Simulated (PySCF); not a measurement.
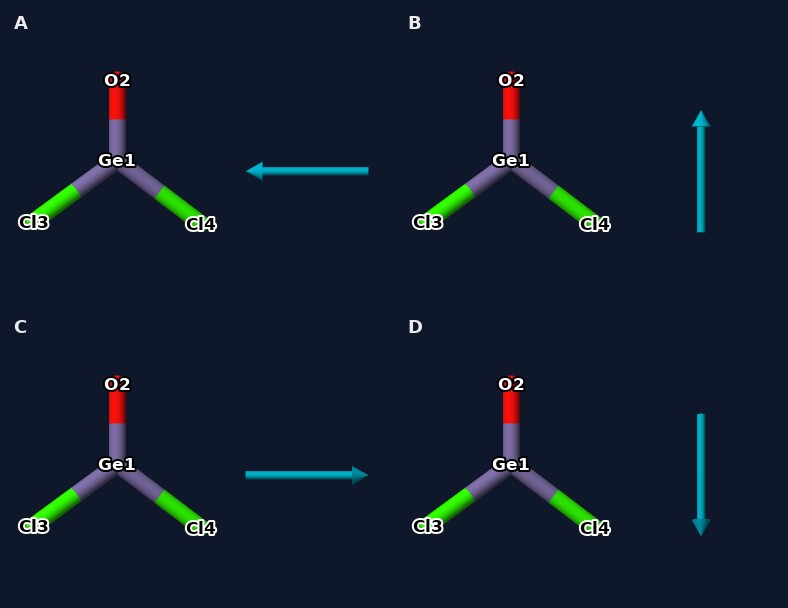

The same molecule four times, each with an arrow. Computed geometry: PBE0/def2-TZVP optimisation. Properties computed with RKS-based PBE0, Ge def2-TZVP, O def2-TZVP, Cl def2-TZVP; non-relativistic; density fitting (PySCF 2.14.0).

Which arrow points along the dipole moment, from the negative to the positive end?

Answer. D. The dipole moment is 2.72 D; it points from the side of O2 to the side of Cl3, Cl4 (the outermost atoms at the two ends).

Run time: the PySCF run behind this (4 atoms in its input) took 52 s of wall time on 8 threads (processor not recorded).
